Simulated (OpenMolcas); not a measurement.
# Single-point calculation, with input and output: C$_{2}$HF$_{3}$ (part 1 of 2)

- system: C$_{2}$HF$_{3}$, multiplicity 3
- method: CASPT2/ANO-R1, sfX2C (OpenMolcas 26.06)

The geometry is that of the parent species in another charge or spin state. The geometry comes from this level: PBE0-D4/def2-TZVP.

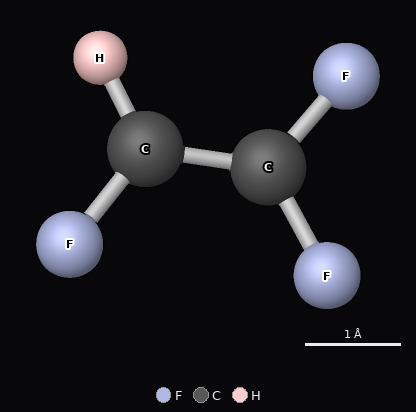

*The structure as given in the input (ball-and-stick view, seen at a tilt).*

Bond lengths as drawn: C–C 1.32 Å, C–F 1.31 to 1.33 Å and C–H 1.08 Å.

**The input**
```
>>> EXPORT MOLCAS_PRINT=2
&gateway
coord
6
angstrom
F       -0.886000      -0.775600       1.311900
C       -0.353300       0.181600       0.553600
C        0.342700      -0.121300      -0.526600
F        0.577800      -1.334100      -0.955300
F        0.885500       0.787000      -1.303100
H       -0.524600       1.198400       0.873400
basis
ANO-R1
group
NoSym
ricd
&seward
&rasscf
fileorb
$CurrDir/step2.RasOrb
spin
3
nactel
8 0 0
inactive
16
ras2
5
orblisting
Nothing
&caspt2
ipea
0.15
imaginary
0.2
```

Run as:
```bash
export MOLCAS_MEM=1860
pymolcas step12.inp > step12.log
```

**Log**
```
--- Start Module: gateway ---

                                              &GATEWAY

                       available to each process: 1.9 GB of memory, 1 thread

++    Symmetry information:
      ---------------------

                    Character Table for C1

                             E
                    a        1  x, y, xy, Rz, z, xz, Ry, yz, Rx, I
--

++    Basis set information:
      ----------------------

      Basis set label: F.ANO-R...3S2P1D.

      Electronic valence basis set:
      ------------------
      Associated Effective Charge   9.000000 au
      Associated Actual Charge      9.000000 au
      Nuclear Model: Finite nucleus - Gaussian distribution
        Gaussian exponent, Xi/bohr**(-2):  5.35469E+08

      Shell  nPrim  nBasis  Cartesian Spherical Contaminant
         s      13       3        X
         p       8       2        X
         d       4       1                 X

      Basis set label: C.ANO-R...3S2P1D.

      Electronic valence basis set:
      ------------------
      Associated Effective Charge   6.000000 au
      Associated Actual Charge      6.000000 au
      Nuclear Model: Finite nucleus - Gaussian distribution
        Gaussian exponent, Xi/bohr**(-2):  6.80775E+08

      Shell  nPrim  nBasis  Cartesian Spherical Contaminant
         s      12       3        X
         p       7       2        X
         d       3       1                 X

      Basis set label: F.ANO-R...3S2P1D.

      Electronic valence basis set:
      ------------------
      Associated Effective Charge   9.000000 au
      Associated Actual Charge      9.000000 au
      Nuclear Model: Finite nucleus - Gaussian distribution
        Gaussian exponent, Xi/bohr**(-2):  5.35469E+08

      Shell  nPrim  nBasis  Cartesian Spherical Contaminant
         s      13       3        X
         p       8       2        X
         d       4       1                 X

      Basis set label: H.ANO-R...2S1P.

      Electronic valence basis set:
      ------------------
      Associated Effective Charge   1.000000 au
      Associated Actual Charge      1.000000 au
      Nuclear Model: Finite nucleus - Gaussian distribution
        Gaussian exponent, Xi/bohr**(-2):  2.12482E+09

      Shell  nPrim  nBasis  Cartesian Spherical Contaminant
         s       7       2        X
         p       4       1        X
--

++    Molecular structure info:
      -------------------------

                    ************************************************
                    **** Cartesian Coordinates / bohr, angstrom ****
                    ************************************************

     Center  Label                x              y              z                     x              y              z
        1      F1              -1.674297      -1.465672       2.479132             -0.886000      -0.775600       1.311900
        2      C2              -0.667640       0.343174       1.046152             -0.353300       0.181600       0.553600
        3      C3               0.647609      -0.229224      -0.995130              0.342700      -0.121300      -0.526600
        4      F4               1.091884      -2.521084      -1.805255              0.577800      -1.334100      -0.955300
        5      F5               1.673352       1.487214      -2.462502              0.885500       0.787000      -1.303100
        6      H6              -0.991350       2.264648       1.650487             -0.524600       1.198400       0.873400

                    ***************************************
                    *    InterNuclear Distances / bohr    *
                    ***************************************

               1 F1            2 C2            3 C3            4 F4            5 F5            6 H6
    1 F1       0.000000
    2 C2       2.517680        0.000000
    3 C3       4.357814        2.494865        0.000000
    4 F4       5.207843        4.407995        2.471094        0.000000
    5 F5       6.659282        4.370324        2.480220        4.103234        0.000000
    6 H6       3.881797        2.040115        3.988091        6.259812        4.962028        0.000000

                    *******************************************
                    *    InterNuclear Distances / angstrom    *
                    *******************************************

               1 F1            2 C2            3 C3            4 F4            5 F5            6 H6
    1 F1       0.000000
    2 C2       1.332299        0.000000
    3 C3       2.306056        1.320226        0.000000
    4 F4       2.755872        2.332611        1.307647        0.000000
    5 F5       3.523940        2.312676        1.312476        2.171338        0.000000
    6 H6       2.054159        1.079582        2.110407        3.312550        2.625792        0.000000

                    **************************************
                    *    Valence Bond Angles / degree    *
                    **************************************
                          Atom centers                 Phi
                      1 F1       2 C2       3 C3       120.77
                      1 F1       2 C2       6 H6       116.40
                      3 C3       2 C2       6 H6       122.83
                      2 C2       3 C3       4 F4       125.16
                      2 C2       3 C3       5 F5       122.91
                      4 F4       3 C3       5 F5       111.93

           ***************************************************************
           *              Valence Dihedral Angles / degree               *
           ***************************************************************
                    Atom centers                       Phi1     Phi2     Theta
           1 F1       2 C2       3 C3       4 F4        120.77   125.16    -0.00
           1 F1       2 C2       3 C3       5 F5        120.77   122.91  -180.00
           4 F4       3 C3       2 C2       6 H6        125.16   122.83  -179.99
           5 F5       3 C3       2 C2       6 H6        122.91   122.83     0.01
--

            Nuclear Potential Energy            173.97393467 au

--- Stop Module: gateway /rc=_RC_ALL_IS_WELL_ ---

--- Start Module: seward ---

                                              &SEWARD

                       available to each process: 1.9 GB of memory, 1 thread

               SEWARD will generate:
                  Multipole Moment integrals up to order  2
                  Kinetic Energy integrals
                  Nuclear Attraction integrals (finite nuclei - Gaussian type)
                  One-Electron Hamiltonian integrals
                  Velocity integrals
                  Relativistic X2C integrals
                  Orbital angular momentum around (  0.2376  -0.5346  -0.3866 )
                  Velocity quadrupole around (  0.2376  -0.5346  -0.3866 )
                  Atomic mean-field integrals
                  RI decomposed two-electron repulsion integrals stored Cholesky style
                   - acCD auxiliary basis
                   - CD Threshold:   1.00E-04

                   Integrals are discarded if absolute value <: 1.00E-14
                   Integral cutoff threshold is set to       <: 1.00E-16

            Nuclear Potential Energy            173.97393467 au

      Basis set specifications :
      Symmetry species         a
      Basis functions           75

--- Stop Module: seward /rc=_RC_ALL_IS_WELL_ ---
--- Module seward spent 2 seconds ---

--- Start Module: rasscf ---

                                              &RASSCF

                       available to each process: 1.9 GB of memory, 1 thread

      Header of the ONEINT file:
      --------------------------

      OrdInt status: non-squared

      Cartesian coordinates in angstrom:
      -----------------------------------------------------
      No.  Label        X            Y            Z
      -----------------------------------------------------
       1   F1        -0.88600000  -0.77560000   1.31190000
       2   C2        -0.35330000   0.18160000   0.55360000
       3   C3         0.34270000  -0.12130000  -0.52660000
       4   F4         0.57780000  -1.33410000  -0.95530000
       5   F5         0.88550000   0.78700000  -1.30310000
       6   H6        -0.52460000   1.19840000   0.87340000
      -----------------------------------------------------
      Nuclear repulsion energy =  173.97393467

++    Wave function specifications:
      -----------------------------

      Number of closed shell electrons          32
      Number of electrons in active shells       8
      Max number of holes in RAS1 space          0
      Max nr of electrons in RAS3 space          0
      Number of inactive orbitals               16
      Number of active orbitals                  5
      Number of secondary orbitals              54
      Spin quantum number                      1.0
      State symmetry                             1
--

++    Orbital specifications:
      -----------------------

      Symmetry species                           1
                                                 a
      Frozen orbitals                            0
      Inactive orbitals                         16
      Active orbitals                            5
      RAS1 orbitals                              0
      RAS2 orbitals                              5
      RAS3 orbitals                              0
      Secondary orbitals                        54
      Deleted orbitals                           0
      Number of basis functions                 75
--

++    CI expansion specifications:
      ----------------------------

      Number of CSFs                            10
      Number of determinants                    10
      Number of root(s) required                 1
      Root chosen for geometry opt.              1
      CI root used                               1

      highest root included in the CI            1
      max. size of the explicit Hamiltonian     10
--

++    Optimization specifications:
      ----------------------------

      RASSCF algorithm: LK RI/DF
      Maximum number of macro iterations       200
      Maximum number of SX iterations          100
      Threshold for RASSCF energy            1.000E-08
      Threshold for max MO rotation          1.000E-01
      Threshold for max BLB element          1.000E-04
      Level shift parameter                  5.000E-01
      Make Quasi-Newton update
--

      The MO-coefficients are taken from the file:
      step2.RasOrb
      Title: RASSCF average (pseudo-natural) orbitals

      Total molecular charge    0.00

      ************************************************************************************************************************
      *                                            Wave function control section                                             *
      ************************************************************************************************************************

                                         RASSCF iterations: Energy and convergence statistics
                                         ----------------------------------------------------
```

The OpenMolcas run behind this (6 atoms in its input) took 6.6 s (wall time) on one thread of Intel Xeon Platinum 8488C (Sapphire Rapids). The host was shared, so the time is rough.
